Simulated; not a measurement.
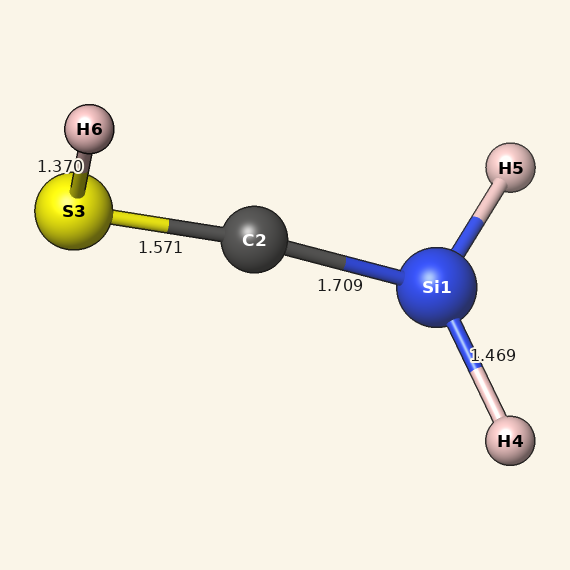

Bond lengths are marked in Å; every bond is drawn as one stick. Charge +1, singlet. Computed geometry: PBE0-D4/def2-TZVP optimisation. No frequency run is at hand to confirm it as a minimum.

Question: Which of the marked bonds are single, double, triple or aromatic?

Answer: Si1–C2 double; Si1–H4 single; C2–S3 double; S3–H6 single. This is one Lewis structure.

Question: Give the structure as SMILES.

Answer: [SiH2]=C=[SH+]

Time and hardware: the PBE0-D4/def2-TZVP relaxation behind this (6 atoms in its input) needed 19 s on 2 threads of Arm Neoverse V2. The host was shared with other jobs. The program was a development build.
